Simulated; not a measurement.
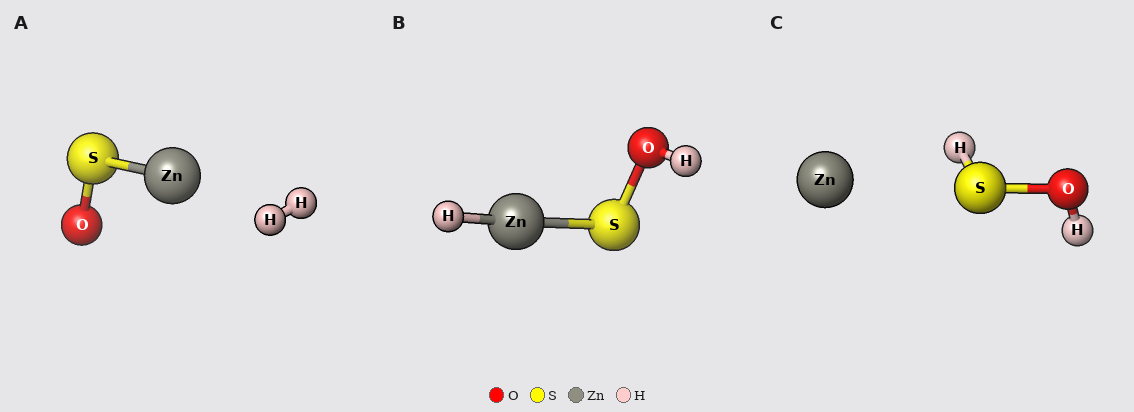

3 stationary structures of one formula. Geometries: PBE0-D4/def2-TZVP. Electronic energies: RHF-CCSD(T) (frozen core) with 3s3p of Cu, Zn/def2-TZVPP, without zero-point energy. No frequency run is at hand to confirm each as a minimum.

> Rank them by energy, lowest first.

B is lowest (C1); C lies 37.7 kJ/mol above it, A lies 229.3 kJ/mol above it.

Cost: 3 timed runs behind this (inputs of 5 atoms) took 46 s to 1.8 min of wall time each, on 2 threads of Arm Neoverse V1. The hosts were shared, so the times are rough. The program was a development build.
